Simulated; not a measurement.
**GeH5O3F: nudged elastic band (part 2 of 2)**

Continued. System: GeH5O3F. Method: RHF/def2-SVP. It belongs to a series of runs on one base structure; here: band between the two ends.

Geometry of the input (Å):
```
Ge -0.3262  -0.4367  -0.3962
F  -0.0013  0.3351  1.0997
O  1.1599  -1.0704  -0.9958
H  1.8499  -0.4620  -1.2154
O  -0.9770  0.7422  -1.4710
H  -1.8331  1.0967  -1.2810
O  -1.4633  -1.6989  -0.1088
H  -1.1892  -2.4395  0.4115
H  1.9173  2.6854  2.6391
H  1.4678  2.1594  2.3568
```

### Output, continued
```
NEB iter  43: max|band force component| = 1.349e-1 eV/Å  barrier→ = 2.5459 eV  barrier← = 2.5153 eV  CI = image 4  Δτ_max = 0.0208 Å  (223 SCF iters)
the calculation of the forces begins
reference -65358.18231690 eV, -2401.8688987790 hartree; 35, 35 occupied and 78, 78 virtual orbitals, 1160 factors
1164 factors; integrals over basis functions are off by at most 9.5e-4 eV
mean field evaluation 2272: about -65355.6885 eV, gradient 1.4e-4 eV
mean field -65355.68846792 eV, -2401.7772515192 hartree, gradient 5.4e-5 eV, S^2 0.000000; 1 other end points of the search recorded, 0 dependent functions left out
the calculation of the forces begins
reference -65355.68846792 eV, -2401.7772515192 hartree; 35, 35 occupied and 78, 78 virtual orbitals, 1164 factors
NEB iter  44: max|band force component| = 1.998e-2 eV/Å  barrier→ = 2.5459 eV  barrier← = 2.5153 eV  CI = image 4  Δτ_max = 0.0000 Å  (559 SCF iters)
```

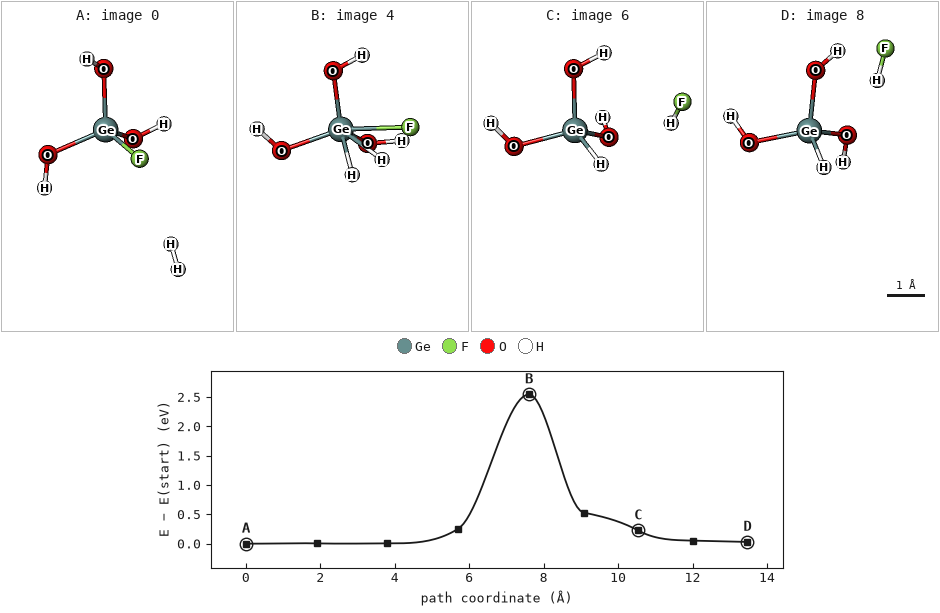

Figure 1. Images of the last band (counted from 0; ball-and-stick, seen at a tilt) above the energy along the path; the line is a cubic interpolation that uses the forces. The highest image is number 4, 2.546 eV above the start and 2.515 eV above the end (the climbing image); the end lies 0.031 eV above the start. The path is 13.47 Å long. The band converged in 44 iterations.

```
Total energy: -65355.68846792 eV, -2401.7772515192 hartree
Atom 0 at     0.163215     0.073853    -0.160546 Å, force     0.000006     0.000002    -0.000002 eV/Å
Atom 1 at    -0.914397     0.636568     1.515672 Å, force    -0.000005    -0.000001     0.000004 eV/Å
Atom 2 at     1.602496    -0.100696    -1.116127 Å, force    -0.000001    -0.000005     0.000006 eV/Å
Atom 3 at     1.928693    -0.984674    -1.201697 Å, force    -0.000001    -0.000001    -0.000005 eV/Å
Atom 4 at    -0.848176     1.125338    -1.073931 Å, force    -0.000002    -0.000001     0.000003 eV/Å
Atom 5 at    -1.586968     1.470208    -0.593147 Å, force     0.000001     0.000003    -0.000001 eV/Å
Atom 6 at    -0.236969    -1.560073     0.240586 Å, force    -0.000001    -0.000004    -0.000003 eV/Å
Atom 7 at    -0.911881    -1.657943     0.897088 Å, force    -0.000003     0.000006     0.000002 eV/Å
Atom 8 at     1.111210     0.956436     1.052492 Å, force     0.000000    -0.000001    -0.000002 eV/Å
Atom 9 at     0.297577     0.952286     1.478510 Å, force     0.000006     0.000001    -0.000001 eV/Å
Dipole moment:    -0.018786    -0.151254     0.327067 e Å
this run last wrote the band of iteration 44 to [file]
```

### The last band as extended XYZ (Å, eV, eV/Å)
```
10
Properties=species:S:1:pos:R:3:forces:R:3 image=0 energy=-65358.23440
Ge   -0.3262   -0.4367   -0.3962    0.0021  -0.0011  -0.0013
F    -0.0013    0.3351    1.0997   -0.0012  -0.0012  -0.0022
O     1.1599   -1.0704   -0.9958    0.0035   0.0152  -0.0002
H     1.8499   -0.4620   -1.2154   -0.0071  -0.0111   0.0012
O    -0.9770    0.7422   -1.4710   -0.0172   0.0031   0.0078
H    -1.8331    1.0967   -1.2810    0.0178  -0.0054  -0.0059
O    -1.4633   -1.6989   -0.1088    0.0044  -0.0051   0.0048
H    -1.1892   -2.4395    0.4115   -0.0025   0.0059  -0.0045
H     1.9173    2.6854    2.6391    0.0002  -0.0008   0.0002
H     1.4678    2.1594    2.3568    0.0000   0.0006   0.0000
10
Properties=species:S:1:pos:R:3:forces:R:3 image=1 energy=-65358.22929
Ge   -0.4032   -0.3715   -0.1675    0.0028   0.0005  -0.0028
F    -0.4169    0.0712    1.4867   -0.0038   0.0052  -0.0018
O     1.2270   -0.7752   -0.5589   -0.0029   0.0200  -0.0062
H     1.9016   -0.1437   -0.3568    0.0026  -0.0105   0.0025
O    -0.9848    0.9690   -1.0802   -0.0089  -0.0124  -0.0109
H    -1.9139    1.0166   -1.2506    0.0056   0.0076   0.0059
O    -1.4426   -1.7273   -0.3994    0.0129  -0.0063   0.0053
H    -1.1511   -2.5739   -0.0953   -0.0066   0.0055   0.0040
H     2.2057    2.4070    1.6367   -0.0066  -0.0008  -0.0028
H     1.5829    2.0392    1.8243    0.0050  -0.0089   0.0068
10
Properties=species:S:1:pos:R:3:forces:R:3 image=2 energy=-65358.22979
Ge   -0.4281   -0.3190   -0.3097   -0.0064   0.0057  -0.0021
F    -0.4323    0.4213    1.2368    0.0037  -0.0075   0.0065
O     1.1173   -0.0460   -1.0190   -0.0074   0.0003  -0.0032
H     1.8575   -0.5199   -0.6697   -0.0026   0.0053  -0.0056
O    -1.6953    0.4127   -1.2210    0.0074   0.0031   0.0081
H    -1.7600    1.3561   -1.2142    0.0038  -0.0018  -0.0151
O    -0.7066   -2.0084   -0.1165    0.0059  -0.0063   0.0054
H    -1.5711   -2.2945    0.1381   -0.0031   0.0022   0.0018
H     2.4344    2.1286    2.1781    0.0015  -0.0017   0.0006
H     1.7889    1.7804    2.0360   -0.0029   0.0006   0.0036
10
Properties=species:S:1:pos:R:3:forces:R:3 image=3 energy=-65357.97933
Ge   -0.2301   -0.1298   -0.2574   -0.0911  -0.0489  -0.0230
F    -0.6669    0.4074    1.3184    0.0582  -0.0516  -0.0468
O     1.4151   -0.0168   -0.7581   -0.0455   0.0164   0.0839
H     1.8754   -0.8384   -0.8574   -0.0131   0.0316   0.0829
O    -1.1660    0.8984   -1.2747   -0.0739  -0.0521  -0.0507
H    -1.7943    1.4463   -0.8273   -0.0465  -0.0043  -0.0542
O    -0.6148   -1.8145   -0.1610   -0.0901  -0.0580  -0.0920
H    -1.1117   -2.0555    0.6079   -0.0502  -0.0932  -0.0687
H     1.7552    1.5009    1.4131    0.1528   0.1279   0.0851
H     1.1430    1.5133    1.8353    0.1996   0.1322   0.0834
10
Properties=species:S:1:pos:R:3:forces:R:3 image=4 energy=-65355.68847
Ge    0.1632    0.0739   -0.1605    0.0000   0.0000   0.0000
F    -0.9144    0.6366    1.5157    0.0000   0.0000   0.0000
O     1.6025   -0.1007   -1.1161    0.0000   0.0000   0.0000
H     1.9287   -0.9847   -1.2017    0.0000   0.0000   0.0000
O    -0.8482    1.1253   -1.0739    0.0000   0.0000   0.0000
H    -1.5870    1.4702   -0.5931    0.0000   0.0000   0.0000
O    -0.2370   -1.5601    0.2406    0.0000   0.0000   0.0000
H    -0.9119   -1.6579    0.8971    0.0000   0.0000   0.0000
H     1.1112    0.9564    1.0525    0.0000   0.0000   0.0000
H     0.2976    0.9523    1.4785    0.0000   0.0000   0.0000
10
Properties=species:S:1:pos:R:3:forces:R:3 image=5 energy=-65357.70334
Ge    0.5409    0.0940   -0.2658    0.0573   0.0006  -0.0364
F    -1.2493    0.8128    1.9110   -0.0447   0.0273   0.0623
O     1.8033   -0.2879   -1.3922    0.0193  -0.0266  -0.0408
H     1.8255   -1.1865   -1.6839   -0.0118  -0.0260  -0.0838
O    -0.6573    1.0792   -1.0664    0.0300  -0.0424   0.0167
H    -1.3414    1.4396   -0.5223    0.0245  -0.0173  -0.0032
O    -0.1190   -1.4502    0.2269    0.0314   0.0169   0.0130
H    -0.9397   -1.4540    0.6953    0.0030   0.0327  -0.0212
H     1.1691    0.8453    0.9067    0.0084   0.0053  -0.0284
H    -0.4272    1.0189    2.2297   -0.1174   0.0294   0.1218
10
Properties=species:S:1:pos:R:3:forces:R:3 image=6 energy=-65358.00949
Ge    0.6904    0.0653   -0.0752    0.0393  -0.0220   0.0530
F    -1.3350    0.6931    2.1231    0.0253  -0.0374   0.1058
O     1.7601   -0.2298   -1.4144   -0.0502   0.0235  -0.0667
H     1.8626   -1.1341   -1.6725   -0.0434   0.0108  -0.0463
O    -0.5127    1.3075   -0.4259    0.0211   0.0964   0.2453
H    -1.1836    1.1657   -1.0752    0.0436  -0.0869  -0.1461
O    -0.1270   -1.4558    0.1791   -0.0063   0.0091  -0.0169
H    -0.8293   -1.4508    0.8137    0.0418  -0.0005   0.0580
H     1.4201    0.6499    1.1103    0.1119  -0.0775   0.0470
H    -1.1407    1.3004    1.4759   -0.1830   0.0844  -0.2330
10
Properties=species:S:1:pos:R:3:forces:R:3 image=7 energy=-65358.18232
Ge    0.8477    0.1154    0.0783    0.0018   0.0004   0.0014
F    -1.9255    0.3912    1.7502   -0.0060  -0.0032  -0.0038
O     1.6557   -0.1762   -1.4361   -0.0029  -0.0003  -0.0020
H     1.5504   -1.0394   -1.8090   -0.0064  -0.0001  -0.0032
O    -0.4821    1.2527   -0.2319    0.0014   0.0000   0.0033
H    -0.6616    1.4644   -1.1370    0.0068   0.0048   0.0001
O     0.1352   -1.3952    0.5655    0.0025   0.0008   0.0053
H    -0.6217   -1.3296    1.1339    0.0021   0.0022   0.0049
H     1.7673    0.7422    1.1009    0.0060   0.0002  -0.0011
H    -1.6607    0.8857    1.0242   -0.0053  -0.0049  -0.0049
10
Properties=species:S:1:pos:R:3:forces:R:3 image=8 energy=-65358.20379
Ge    0.9871    0.1510    0.1458   -0.0120  -0.0024   0.0060
F    -2.3419   -0.0223    1.1408   -0.0014   0.0007  -0.0020
O     1.5684   -0.3549   -1.4159    0.0080   0.0003  -0.0065
H     1.1633   -1.1165   -1.8037   -0.0050  -0.0011   0.0003
O    -0.4127    1.2249   -0.0878   -0.0096  -0.0033   0.0067
H    -0.3561    1.9072   -0.7404    0.0026   0.0068  -0.0062
O     0.3278   -1.1935    1.0177    0.0100  -0.0058   0.0033
H    -0.5896   -1.1437    1.2604   -0.0017   0.0005  -0.0003
H     2.1090    0.8708    0.8589    0.0053   0.0018   0.0012
H    -1.8506    0.5883    0.6631    0.0037   0.0025  -0.0025
```

### Key numbers

```tsv
quantity	value
outcome	converged
highest image above the start	2.546 eV
highest image above the end	2.515 eV
wall time	8.6 min (CPU time 16 min)
peak memory	0.27 GiB
```

### Remarks

Whether the highest image is a saddle point, and of what order, was not checked.

Hardware used: 2 threads of Arm Neoverse V1. The host was shared, and the program was a development build.
